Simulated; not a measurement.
Run report: C₄H₄F₂, geometry relaxation

System: C₄H₄F₂.
Method: RKS B3LYP-D4/def2-TZVPP.

Figures and captions count atoms from 1; the log counts them from 0 in places.

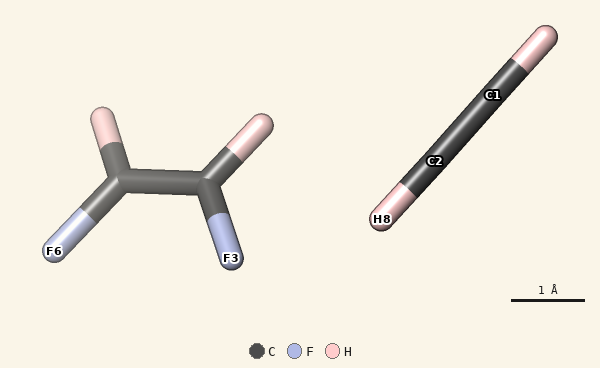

Fig. 1: The input geometry (stick view, seen at a tilt; atoms are numbered from 1 in the order of the input). Bond lengths as drawn: C–C 1.22 to 1.34 Å, C–F 1.34 to 1.35 Å and C–H 1.08 to 1.10 Å.

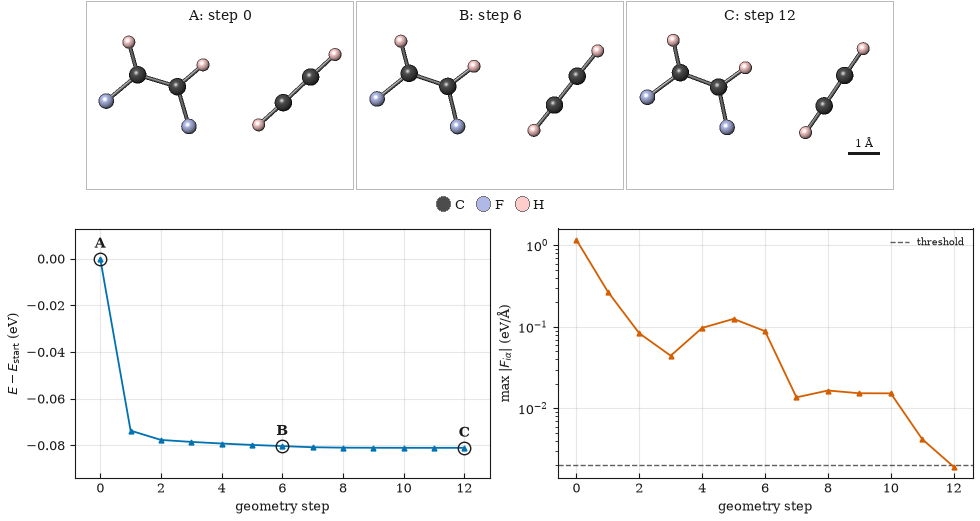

Fig. 2: Frames of the relaxation (ball-and-stick view, seen on its broad side) above the curves, on which the letters mark them (the first geometry is step 0 here and step 1 in the log).

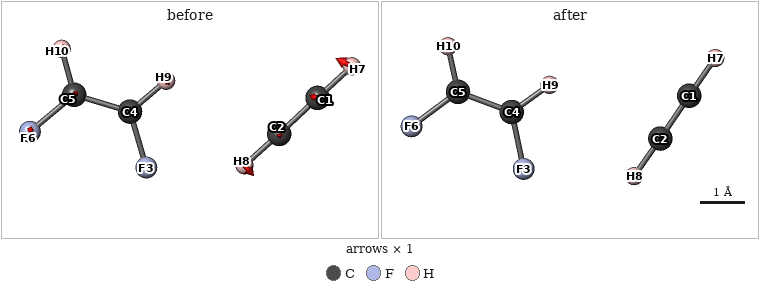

Fig. 3: Before (left) and after (right) the relaxation, at one scale (ball-and-stick view, seen on its broad side). The red arrows give the displacements, at true length. Over 12 geometry steps the energy falls by 0.081 eV. The largest force component goes from 1.2 to 0.0019 eV/Å. H7 moves most after the best rigid fit: 0.43 Å. By element the largest moves are H 0.43 Å, C 0.20 Å, F 0.13 Å. Among the contacts that change: C1–C2 1.220 → 1.197 Å, C4–H9 1.101 → 1.079 Å, C4–C5 1.342 → 1.320 Å, C1–H7 1.082 → 1.062 Å. (Atoms are counted from 1 in the order of the input.)

The input that produced these results follows, with the program's output.

## Input
```yaml
crystal:
  periodic: [false, false, false]
  atoms:
    - { symbol: C, position_ang: [1.98214386, 2.92907633, -1.66238636] }
    - { symbol: C, position_ang: [1.99106954, 2.08574622, -0.78024412] }
    - { symbol: F, position_ang: [0.62616024, -0.30794452, 0.77138585] }
    - { symbol: C, position_ang: [-0.45777574, -0.25849276, -0.0262193] }
    - { symbol: C, position_ang: [-1.49442749, -1.09969858, 0.1092348] }
    - { symbol: F, position_ang: [-1.54799802, -2.05781482, 1.0412637] }
    - { symbol: H, position_ang: [1.9842638, 3.67985153, -2.44101622] }
    - { symbol: H, position_ang: [1.97797514, 1.32996657, -0.00400415] }
    - { symbol: H, position_ang: [-0.42207683, 0.52430849, -0.79978982] }
    - { symbol: H, position_ang: [-2.3713845, -1.04672846, -0.55532437] }
basis:
  gaussian: { orbitals: def2-TZVPP }
hamiltonian:
  xc: { name: B3LYP }
  dispersion: d4
relax:
  f_tol: 0.002
  max_steps: 150
```

Run as:
```bash
dft run input.yaml --threads 4 --pin off --max-ram 10240MiB --backend cpu --events-out ev --progress --plain --runs-dir out
```

## Output
```
The last accepted step is kept in [file] (removed where the run ends without a failure and the disk answers)
Engine: dft, x86_64-unknown-linux-gnu
Functional definition: B3LYP
  parameter a0 = 0.2
  parameter ax = 0.72
  parameter ac = 0.81
  exchange = (1 - a0 - ax)*slater_x + ax*b88_x + a0*exact_x
  correlation = (1 - ac)*vwn_rpa_c + ac*lyp_c
1268 factors; their error is unknown
mean field evaluation 1: about -9640.6769 eV, gradient 5.6e1 eV
mean field evaluation 2: about -9640.3076 eV, gradient 5.5e1 eV
mean field evaluation 4: about -9647.5554 eV, gradient 2.1e0 eV
mean field evaluation 8: about -9647.5649 eV, gradient 1.4e-1 eV
mean field evaluation 16: about -9647.5798 eV, gradient 5.1e-4 eV
mean field -9647.57975114 eV, -354.5420164899 hartree, gradient 2.4e-5 eV, S^2 0.000000; 0 other end points of the search recorded, 0 dependent functions left out
the calculation of the forces begins
reference -9647.58002823 eV, -354.5420266730 hartree; 23, 23 occupied and 219, 219 virtual orbitals, 1268 factors
relax step   1: F+E_penalty+E_count = -9647.78661581 eV  Δ(F+E_penalty+E_count) = +0.000e0 eV  max|allowed force component| = 1.171e0 eV/Å  Δτ_max = 0.0000 Å  (32 SCF iters, accepted)
these checks for a lower state are left out or cut short: starts, cluster_reference, orbital_swaps, neighbouring_geometries, increment
1268 factors; their error is unknown
mean field -9647.65706896 eV, -354.5448578676 hartree, gradient 1.7e-5 eV, S^2 0.000000; 0 other end points of the search recorded, 0 dependent functions left out
[... from here on the field's lines of each further geometry are left out, up to the last ...]
relax step   2: F+E_penalty+E_count = -9647.86026579 eV  Δ(F+E_penalty+E_count) = -7.365e-2 eV  max|allowed force component| = 2.705e-1 eV/Å  Δτ_max = 0.1281 Å  (32 SCF iters, accepted)
relax step   3: F+E_penalty+E_count = -9647.86425789 eV  Δ(F+E_penalty+E_count) = -3.992e-3 eV  max|allowed force component| = 8.358e-2 eV/Å  Δτ_max = 0.0351 Å  (33 SCF iters, accepted)
relax step   4: F+E_penalty+E_count = -9647.86510266 eV  Δ(F+E_penalty+E_count) = -8.448e-4 eV  max|allowed force component| = 4.433e-2 eV/Å  Δτ_max = 0.0376 Å  (33 SCF iters, accepted)
relax step   5: F+E_penalty+E_count = -9647.86579422 eV  Δ(F+E_penalty+E_count) = -6.916e-4 eV  max|allowed force component| = 9.735e-2 eV/Å  Δτ_max = 0.0465 Å  (33 SCF iters, accepted)
relax step   6: F+E_penalty+E_count = -9647.86639947 eV  Δ(F+E_penalty+E_count) = -6.053e-4 eV  max|allowed force component| = 1.255e-1 eV/Å  Δτ_max = 0.0805 Å  (31 SCF iters, accepted)
relax step   7: F+E_penalty+E_count = -9647.86689476 eV  Δ(F+E_penalty+E_count) = -4.953e-4 eV  max|allowed force component| = 8.875e-2 eV/Å  Δτ_max = 0.0363 Å  (32 SCF iters, accepted)
relax step   8: F+E_penalty+E_count = -9647.86739339 eV  Δ(F+E_penalty+E_count) = -4.986e-4 eV  max|allowed force component| = 1.368e-2 eV/Å  Δτ_max = 0.0708 Å  (33 SCF iters, accepted)
relax step   9: F+E_penalty+E_count = -9647.86757649 eV  Δ(F+E_penalty+E_count) = -1.831e-4 eV  max|allowed force component| = 1.659e-2 eV/Å  Δτ_max = 0.0572 Å  (31 SCF iters, accepted)
relax step  10: F+E_penalty+E_count = -9647.86761750 eV  Δ(F+E_penalty+E_count) = -4.101e-5 eV  max|allowed force component| = 1.536e-2 eV/Å  Δτ_max = 0.0222 Å  (32 SCF iters, accepted)
relax step  11: F+E_penalty+E_count = -9647.86764099 eV  Δ(F+E_penalty+E_count) = -2.349e-5 eV  max|allowed force component| = 1.532e-2 eV/Å  Δτ_max = 0.0073 Å  (34 SCF iters, accepted)
relax step  12: F+E_penalty+E_count = -9647.86764578 eV  Δ(F+E_penalty+E_count) = -4.793e-6 eV  max|allowed force component| = 4.203e-3 eV/Å  Δτ_max = 0.0047 Å  (34 SCF iters, accepted)
the calculation of the forces begins
reference -9647.65899366 eV, -354.5449285990 hartree; 23, 23 occupied and 219, 219 virtual orbitals, 1268 factors
relax step  13: F+E_penalty+E_count = -9647.86764624 eV  Δ(F+E_penalty+E_count) = -4.656e-7 eV  max|allowed force component| = 1.926e-3 eV/Å  Δτ_max = 0.0011 Å  (33 SCF iters, accepted)
1268 factors; their error is unknown
mean field evaluation 128: about -9647.6587 eV, gradient 5.8e-4 eV
mean field -9647.65871927 eV, -354.5449185153 hartree, gradient 2.0e-5 eV, S^2 0.000000; 1 other end points of the search recorded, 0 dependent functions left out
the calculation of the forces begins
reference -9647.65899366 eV, -354.5449285990 hartree; 23, 23 occupied and 219, 219 virtual orbitals, 1268 factors
Total energy: -9647.86792064 eV, -354.5526065236 hartree
Atom 0 at     1.829107     2.805332    -1.634354 Å, force    -0.001291    -0.001594     0.000644 eV/Å
Atom 1 at     2.074804     2.080905    -0.713503 Å, force     0.001893     0.001926    -0.000533 eV/Å
Atom 2 at     0.612894    -0.363819     0.812003 Å, force     0.000004     0.000111     0.000348 eV/Å
Atom 3 at    -0.422746    -0.238839    -0.035576 Å, force     0.000723    -0.000443    -0.000214 eV/Å
Atom 4 at    -1.485823    -1.018944     0.033021 Å, force    -0.000089    -0.000231    -0.000920 eV/Å
Atom 5 at    -1.613240    -1.989763     0.947769 Å, force     0.000006     0.000049     0.000501 eV/Å
Atom 6 at     1.621217     3.453313    -2.449879 Å, force     0.000196     0.000733    -0.000573 eV/Å
Atom 7 at     2.279395     1.430602     0.102138 Å, force    -0.000801    -0.001035     0.000483 eV/Å
Atom 8 at    -0.305226     0.546538    -0.766049 Å, force    -0.000134     0.000418     0.000057 eV/Å
Atom 9 at    -2.322431    -0.927055    -0.642671 Å, force    -0.000507     0.000066     0.000207 eV/Å
Dipole moment:    -0.187983     0.241669    -0.380325 e Å
```

## Trajectory as extended XYZ (Å, eV, eV/Å), 13 frames, from step=1 to step=13
```
10
Properties=species:S:1:pos:R:3:forces:R:3 step=1 energy=-9647.78662
C     1.9821    2.9291   -1.6624    0.0163  -1.1056   1.1594
C     1.9911    2.0857   -0.7802   -0.0332   1.1061  -1.1711
F     0.6262   -0.3079    0.7714   -0.1523  -0.0381  -0.0576
C    -0.4578   -0.2585   -0.0262   -0.8547  -0.2869  -0.3220
C    -1.4944   -1.0997    0.1092    0.3746   0.7994  -0.5711
F    -1.5480   -2.0578    1.0413    0.0363   0.0773  -0.0452
H     1.9843    3.6799   -2.4410    0.0005  -0.5010   0.5211
H     1.9780    1.3300   -0.0040    0.0501   0.5312  -0.5179
H    -0.4221    0.5243   -0.7998   -0.0076  -0.5200   0.5345
H    -2.3714   -1.0467   -0.5553    0.5701  -0.0623   0.4700
10
Properties=species:S:1:pos:R:3:forces:R:3 step=2 energy=-9647.86027
C     1.9955    2.9391   -1.6639    0.0012   0.0733  -0.0756
C     2.0534    2.1296   -0.7822   -0.0287  -0.1066   0.0919
F     0.5884   -0.3314    0.7717   -0.0428  -0.0092  -0.0350
C    -0.4902   -0.2819   -0.0306   -0.1918  -0.0308  -0.0697
C    -1.5147   -1.1119    0.1020    0.0476   0.2705  -0.2083
F    -1.5676   -2.0655    1.0377    0.0162  -0.0214   0.0197
H     1.9547    3.6644   -2.4464    0.0084  -0.1491   0.1610
H     2.0854    1.3997   -0.0010    0.0138   0.1737  -0.1718
H    -0.4537    0.4947   -0.7875    0.0246  -0.1471   0.1479
H    -2.3832   -1.0586   -0.5470    0.1517  -0.0534   0.1398
10
Properties=species:S:1:pos:R:3:forces:R:3 step=3 energy=-9647.86426
C     1.9769    2.9199   -1.6552    0.0001   0.0557  -0.0580
C     2.0403    2.1122   -0.7748   -0.0150  -0.0607   0.0526
F     0.5946   -0.3232    0.7648   -0.0127   0.0006   0.0168
C    -0.4856   -0.2662   -0.0337    0.0084  -0.0284  -0.0226
C    -1.5072   -1.0921    0.0980    0.0140   0.0328  -0.0836
F    -1.5549   -2.0498    1.0307   -0.0005  -0.0157   0.0415
H     1.9319    3.6410   -2.4334   -0.0028   0.0050  -0.0068
H     2.0794    1.3880    0.0024    0.0194   0.0001   0.0133
H    -0.4400    0.4992   -0.7929    0.0122   0.0226   0.0172
H    -2.3674   -1.0508   -0.5530   -0.0232  -0.0119   0.0295
10
Properties=species:S:1:pos:R:3:forces:R:3 step=4 energy=-9647.86510
C     1.9635    2.9078   -1.6526    0.0070  -0.0341   0.0401
C     2.0476    2.1087   -0.7648   -0.0169   0.0320  -0.0443
F     0.5934   -0.3210    0.7650    0.0015  -0.0177   0.0017
C    -0.4803   -0.2659   -0.0421    0.0056   0.0171   0.0241
C    -1.5033   -1.0900    0.0866   -0.0191   0.0339  -0.0067
F    -1.5560   -2.0426    1.0253    0.0104  -0.0228   0.0130
H     1.9004    3.6207   -2.4365   -0.0047   0.0161  -0.0198
H     2.1066    1.3934    0.0187    0.0145  -0.0137   0.0240
H    -0.4352    0.5085   -0.7914    0.0222   0.0137  -0.0203
H    -2.3689   -1.0412   -0.5554   -0.0203  -0.0244  -0.0117
10
Properties=species:S:1:pos:R:3:forces:R:3 step=5 energy=-9647.86579
C     1.9469    2.8946   -1.6497    0.0146  -0.0843   0.0973
C     2.0584    2.1056   -0.7545   -0.0201   0.0801  -0.0966
F     0.5929   -0.3232    0.7666   -0.0037  -0.0129   0.0004
C    -0.4776   -0.2606   -0.0443    0.0078   0.0138   0.0131
C    -1.5040   -1.0815    0.0796   -0.0124   0.0120   0.0024
F    -1.5599   -2.0360    1.0172    0.0069  -0.0051   0.0004
H     1.8597    3.5987   -2.4402   -0.0034  -0.0043   0.0022
H     2.1433    1.3996    0.0362    0.0058   0.0073  -0.0036
H    -0.4237    0.5144   -0.7930    0.0129   0.0050  -0.0086
H    -2.3681   -1.0333   -0.5650   -0.0084  -0.0116  -0.0070
10
Properties=species:S:1:pos:R:3:forces:R:3 step=6 energy=-9647.86640
C     1.9130    2.8685   -1.6450    0.0224  -0.1065   0.1255
C     2.0650    2.0961   -0.7403   -0.0196   0.1024  -0.1195
F     0.5964   -0.3319    0.7772   -0.0080  -0.0038  -0.0042
C    -0.4648   -0.2510   -0.0446    0.0169   0.0145   0.0016
C    -1.5002   -1.0628    0.0654   -0.0083  -0.0237   0.0235
F    -1.5691   -2.0219    0.9991    0.0003   0.0135  -0.0154
H     1.7900    3.5586   -2.4447    0.0014  -0.0351   0.0375
H     2.1883    1.4052    0.0602   -0.0079   0.0379  -0.0446
H    -0.3913    0.5271   -0.7888   -0.0002  -0.0055   0.0027
H    -2.3593   -1.0096   -0.5856    0.0032   0.0063  -0.0073
10
Properties=species:S:1:pos:R:3:forces:R:3 step=7 energy=-9647.86689
C     1.8957    2.8570   -1.6447    0.0170  -0.0745   0.0887
C     2.0633    2.0923   -0.7371   -0.0136   0.0723  -0.0842
F     0.5997   -0.3421    0.7891   -0.0055   0.0011  -0.0067
C    -0.4545   -0.2489   -0.0404    0.0135   0.0091   0.0032
C    -1.4968   -1.0533    0.0584   -0.0055  -0.0214   0.0214
F    -1.5791   -2.0158    0.9875   -0.0019   0.0100  -0.0127
H     1.7587    3.5405   -2.4472   -0.0001  -0.0223   0.0232
H     2.2007    1.4082    0.0662   -0.0061   0.0225  -0.0274
H    -0.3690    0.5318   -0.7805   -0.0020  -0.0048   0.0016
H    -2.3509   -0.9916   -0.5985    0.0041   0.0080  -0.0072
10
Properties=species:S:1:pos:R:3:forces:R:3 step=8 energy=-9647.86739
C     1.8617    2.8317   -1.6410    0.0015  -0.0092   0.0105
C     2.0575    2.0815   -0.7286    0.0045   0.0137  -0.0109
F     0.6095   -0.3540    0.8051   -0.0092   0.0032  -0.0092
C    -0.4343   -0.2422   -0.0353   -0.0076  -0.0095   0.0032
C    -1.4880   -1.0342    0.0460    0.0100  -0.0008   0.0066
F    -1.5939   -2.0021    0.9670   -0.0029   0.0089  -0.0104
H     1.6988    3.5027   -2.4486   -0.0007  -0.0104   0.0104
H     2.2200    1.4097    0.0796   -0.0028   0.0074  -0.0096
H    -0.3304    0.5419   -0.7696   -0.0039  -0.0076   0.0057
H    -2.3329   -0.9567   -0.6215    0.0110   0.0044   0.0038
10
Properties=species:S:1:pos:R:3:forces:R:3 step=9 energy=-9647.86758
C     1.8417    2.8173   -1.6390    0.0009  -0.0099   0.0108
C     2.0698    2.0833   -0.7208    0.0011   0.0121  -0.0115
F     0.6100   -0.3648    0.8141   -0.0107   0.0054  -0.0126
C    -0.4270   -0.2419   -0.0329   -0.0102  -0.0165   0.0089
C    -1.4880   -1.0255    0.0376    0.0166   0.0124  -0.0021
F    -1.6097   -1.9964    0.9534   -0.0019   0.0064  -0.0075
H     1.6495    3.4738   -2.4522    0.0026  -0.0126   0.0148
H     2.2604    1.4253    0.0928   -0.0051   0.0088  -0.0127
H    -0.3121    0.5441   -0.7635   -0.0025  -0.0060   0.0048
H    -2.3266   -0.9370   -0.6365    0.0092  -0.0001   0.0071
10
Properties=species:S:1:pos:R:3:forces:R:3 step=10 energy=-9647.86762
C     1.8336    2.8090   -1.6356    0.0012  -0.0107   0.0118
C     2.0723    2.0805   -0.7157    0.0014   0.0134  -0.0127
F     0.6122   -0.3623    0.8118   -0.0079   0.0019  -0.0071
C    -0.4245   -0.2389   -0.0352   -0.0057  -0.0089   0.0042
C    -1.4862   -1.0212    0.0347    0.0093   0.0083  -0.0030
F    -1.6102   -1.9921    0.9500   -0.0008   0.0038  -0.0040
H     1.6318    3.4606   -2.4505    0.0035  -0.0124   0.0154
H     2.2718    1.4271    0.0994   -0.0058   0.0100  -0.0144
H    -0.3087    0.5468   -0.7659   -0.0014  -0.0047   0.0043
H    -2.3240   -0.9313   -0.6401    0.0063  -0.0006   0.0055
10
Properties=species:S:1:pos:R:3:forces:R:3 step=11 energy=-9647.86764
C     1.8319    2.8072   -1.6347   -0.0057   0.0107  -0.0152
C     2.0752    2.0815   -0.7143    0.0066  -0.0102   0.0153
F     0.6120   -0.3624    0.8109   -0.0020   0.0004  -0.0016
C    -0.4246   -0.2391   -0.0359    0.0056   0.0024   0.0006
C    -1.4865   -1.0206    0.0340   -0.0042  -0.0016  -0.0019
F    -1.6116   -1.9913    0.9492    0.0000   0.0009  -0.0005
H     1.6261    3.4565   -2.4500    0.0020  -0.0058   0.0074
H     2.2782    1.4301    0.1013   -0.0035   0.0049  -0.0076
H    -0.3088    0.5463   -0.7667   -0.0002  -0.0014   0.0016
H    -2.3239   -0.9301   -0.6409    0.0013  -0.0005   0.0018
10
Properties=species:S:1:pos:R:3:forces:R:3 step=12 energy=-9647.86765
C     1.8296    2.8056   -1.6344   -0.0008  -0.0036   0.0031
C     2.0746    2.0808   -0.7137    0.0017   0.0042  -0.0030
F     0.6127   -0.3634    0.8119    0.0001  -0.0002  -0.0002
C    -0.4230   -0.2388   -0.0357    0.0012   0.0006   0.0011
C    -1.4857   -1.0193    0.0331   -0.0014   0.0001  -0.0001
F    -1.6128   -1.9900    0.9479    0.0003  -0.0001  -0.0001
H     1.6222    3.4538   -2.4498   -0.0001   0.0015  -0.0015
H     2.2788    1.4303    0.1019   -0.0008  -0.0020   0.0015
H    -0.3059    0.5468   -0.7660    0.0002   0.0000  -0.0005
H    -2.3226   -0.9275   -0.6423   -0.0003  -0.0005  -0.0003
10
Properties=species:S:1:pos:R:3:forces:R:3 step=13 energy=-9647.86765
C     1.8291    2.8053   -1.6344   -0.0013  -0.0016   0.0006
C     2.0748    2.0809   -0.7135    0.0019   0.0019  -0.0005
F     0.6129   -0.3638    0.8120    0.0000   0.0001   0.0003
C    -0.4227   -0.2388   -0.0356    0.0007  -0.0004  -0.0002
C    -1.4858   -1.0189    0.0330   -0.0001  -0.0002  -0.0009
F    -1.6132   -1.9898    0.9478    0.0000   0.0000   0.0005
H     1.6212    3.4533   -2.4499    0.0002   0.0007  -0.0006
H     2.2794    1.4306    0.1021   -0.0008  -0.0010   0.0005
H    -0.3052    0.5465   -0.7660   -0.0001   0.0004   0.0001
H    -2.3224   -0.9271   -0.6427   -0.0005   0.0001   0.0002
```

## Summary

| quantity | value |
| --- | --- |
| outcome | converged |
| total energy | −9647.8679 eV |
| mean-field energy | −9647.6590 eV |
| SCF solution under orbital rotations | stable |
| largest force (length of the vector) at the end | 0.003 eV/Å |
| hardware | 4 threads of Intel Xeon @ 2.50GHz (Skylake/Cascade Lake), 189 GiB of memory available, shared host |
| wall time | 86 s (CPU time 5 min) |
| peak memory | 0.6 GiB |
